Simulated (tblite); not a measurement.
# AlBSiH5F (SMILES F[BH][AlH][SiH3]) at GFN1-xTB

Aim: the vertical ionisation energy of AlBSiH5F at GFN1-xTB, from 2 runs. 

The calculation is run with tblite 0.8.0.

33 further runs of the same task are left out: 33 set aside as unsound or not needed.

## (1) The molecule

AlBSiH5F: 9 atoms, total charge 0, spin state singlet. As SMILES, `F[BH][AlH][SiH3]`. The shape comes from GFN2-xTB, which is rough for such elements, and wasn't checked as a minimum. This is one conformer, not always the lowest.

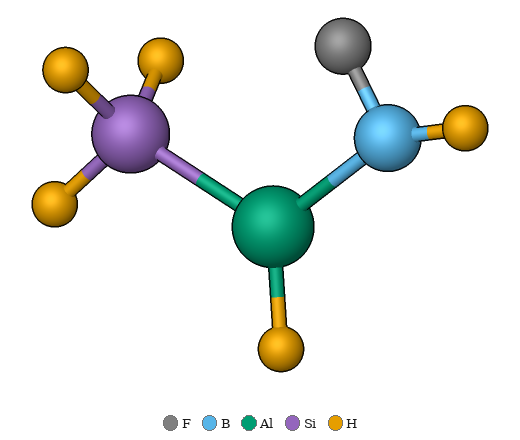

Viewed from a chosen angle; fluorine grey, boron blue, aluminium teal, silicon purple, hydrogen amber.

## (2) Energy and forces at GFN1-xTB

The input, calc.py:

```python
import json
import numpy as np
from ase import Atom, Atoms
from tblite.ase import TBLite
from ase.units import Debye

atoms = Atoms([
    Atom("F", (-0.863280, -1.228330, 1.456180)),
    Atom("B", (-1.166440, -0.002630, 1.916070)),
    Atom("Al", (-0.219060, 1.009070, 0.326980)),
    Atom("Si", (0.852320, -0.333630, -1.388510)),
    Atom("H", (-1.779310, -0.043970, 2.928310)),
    Atom("H", (-0.218800, 2.583380, 0.270450)),
    Atom("H", (1.949210, -1.216020, -0.920110)),
    Atom("H", (-0.042140, -1.250480, -2.137170)),
    Atom("H", (1.487500, 0.482600, -2.452190)),
])
start = atoms.get_positions()

atoms.calc = TBLite(method="GFN1-xTB", accuracy=0.1, spin_polarization=1.0, verbosity=0)
print(f"Energy: {atoms.get_potential_energy():.6f} eV")
print(f"Dipole: {np.linalg.norm(atoms.get_dipole_moment()) / Debye:.4f} D")
for a, q in zip(atoms, atoms.get_charges()):
    print(f"{a.symbol}{a.index + 1} {q:+.4f}")
print("Forces (eV/angstrom):")
for a, F in zip(atoms, atoms.get_forces()):
    print(f"{a.symbol:<2} {F[0]:11.6f} {F[1]:11.6f} {F[2]:11.6f}")
json.dump(dict(energy=atoms.get_potential_energy(), forces=atoms.get_forces().tolist(), dipole=atoms.get_dipole_moment().tolist(), charges=atoms.get_charges().tolist(),
               symbols=atoms.get_chemical_symbols(), start=start.tolist(), final=atoms.positions.tolist()), open("results.json", "w"))
```

The run is started by

```bash
python calc.py
```

Output:

```text
Energy: -336.138299 eV
Dipole: 1.5729 D
F1 -0.2693
B2 +0.3029
Al3 +0.2313
Si4 +0.1843
H5 -0.0769
H6 -0.1799
H7 -0.0621
H8 -0.0621
H9 -0.0681
Forces (eV/angstrom):
F     0.065491   -1.603109   -0.058707
B     0.289715    1.557371   -0.520950
Al   -0.043642   -0.338213    0.079853
Si   -0.248983    0.417074    0.394951
H    -0.340006   -0.265360    0.566951
H     0.052917    0.521833   -0.104747
H    -0.067364   -0.009057   -0.229233
H     0.234307   -0.004075   -0.043445
H     0.057565   -0.276465   -0.084673
```

It took 0.45 s on 1 thread of Intel Xeon at 2.50GHz (Skylake/Cascade Lake), shared host.

## (3) The doublet cation at the same level

The input, job.py:

```python
import json
import numpy as np
from ase import Atoms
from tblite.ase import TBLite
from ase.units import Debye

atoms = Atoms(
    symbols=["F", "B", "Al", "Si", "H", "H", "H", "H", "H"],
    positions=[
        [-0.863280, -1.228330, 1.456180],
        [-1.166440, -0.002630, 1.916070],
        [-0.219060, 1.009070, 0.326980],
        [0.852320, -0.333630, -1.388510],
        [-1.779310, -0.043970, 2.928310],
        [-0.218800, 2.583380, 0.270450],
        [1.949210, -1.216020, -0.920110],
        [-0.042140, -1.250480, -2.137170],
        [1.487500, 0.482600, -2.452190],
    ],
)
start = atoms.get_positions()

atoms.calc = TBLite(
    method="GFN1-xTB",
    charge=1,
    multiplicity=2,
    accuracy=0.1,
    spin_polarization=1.0,
    verbosity=0,
)
print(f"E: {atoms.get_potential_energy():.6f} eV")
print(f"Dipole: {np.linalg.norm(atoms.get_dipole_moment()) / Debye:.4f} D")
print("Charges:", np.round(atoms.get_charges(), 4))
print("Forces (eV/angstrom):")
for a, F in zip(atoms, atoms.get_forces()):
    print(f"{a.symbol:<2} {F[0]:11.6f} {F[1]:11.6f} {F[2]:11.6f}")
json.dump(dict(energy=atoms.get_potential_energy(), forces=atoms.get_forces().tolist(), dipole=atoms.get_dipole_moment().tolist(), charges=atoms.get_charges().tolist(),
               symbols=atoms.get_chemical_symbols(), start=start.tolist(), final=atoms.positions.tolist()), open("results.json", "w"))
```

The run is started by

```bash
python job.py
```

Output:

```text
E: -323.099553 eV
Dipole: 2.7130 D
Charges: [-0.2226  0.4417  0.4299  0.44    0.0434 -0.1264 -0.0048 -0.0048  0.0036]
Forces (eV/angstrom):
F    -0.104455   -0.345059    0.180226
B     0.175942   -0.557331   -0.265665
Al    0.062277    0.616187   -0.125451
Si    0.235128   -0.450990   -0.371097
H    -0.158332    0.197653    0.252642
H     0.038107    0.257227   -0.071088
H    -0.034606    0.023431    0.186425
H    -0.151366    0.021343    0.116755
H    -0.062695    0.237540    0.097254
```

Wall time 0.43 s (1 thread of Intel Xeon at 2.50GHz (Skylake/Cascade Lake), shared host).

## (4) What came out

Level: GFN1-xTB.

| quantity | value |
| --- | --- |
| singlet AlBSiH5F: total energy | -12.35285 Eh |
| singlet AlBSiH5F: dipole moment | 1.57 D |
| singlet AlBSiH5F: largest force on an atom | 1.668 eV/Å |
| doublet cation: total energy | -11.87369 Eh |
| doublet cation: largest force on an atom | 0.642 eV/Å |
| vertical ionisation energy (to the doublet cation) | 13.039 eV |

The vertical ionisation energy comes to 13.04 eV (1258 kJ/mol). The largest force (singlet AlBSiH5F) is 1.67 eV/Å: the shape isn't a stationary point for this species at this level. No empirical shift is applied, and without it xTB methods put this difference several eV too high. Mulliken charges (doublet cation) run from -0.22 on F1 to +0.44 on B2.
